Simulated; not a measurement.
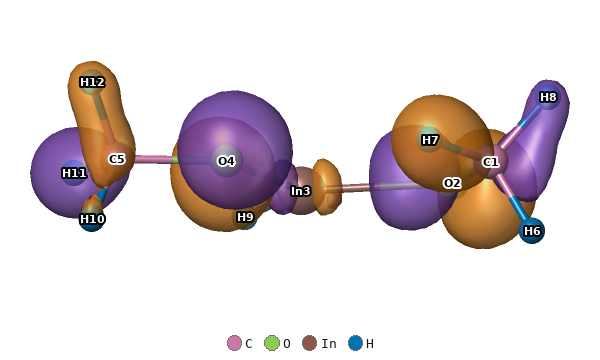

The picture shows: C$_{2}$H$_{7}$InO$_{2}$ (SMILES C[O][InH][O]C). The HOMO−1 at ±0.15 Å⁻³ᐟ² (orange and purple are the two phases), seen from one side.

Geometry: PBE0-D4/def2-TZVP; core potentials replace the inner electrons of In.

Computed with an electronic-structure code, RKS PBE0-D4/def2-TZVPP.

```xyz
12

C    -1.3445    0.9894    1.8031
O    -0.4468    1.8117    1.0966
In    0.6861    1.1164   -0.3525
O     0.2467   -0.8045   -0.5554
C     0.8396   -1.6606   -1.4909
H    -1.0185    0.8831    2.8452
H    -1.4443   -0.0162    1.3783
H    -2.3373    1.4548    1.8096
H     1.8142    1.9813   -1.2686
H     1.3627   -2.4793   -0.9805
H     1.5703   -1.1683   -2.1501
H     0.0718   -2.1079   -2.1348
```

Question: Describe this orbital and give its energy.

Answer: It lies mainly on O4 (about 30 %), O2 (about 30 %), In3 (about 10 %), C1 (about 5 %) and C5 (about 5 %). Its energy is −7.52 eV.

A run of the PBE0-D4/def2-TZVPP single point behind this (12 atoms in its input) took 3.5 s of wall time on 4 threads of Arm Neoverse V1. The host was shared, so the time is rough. The program was a development build.
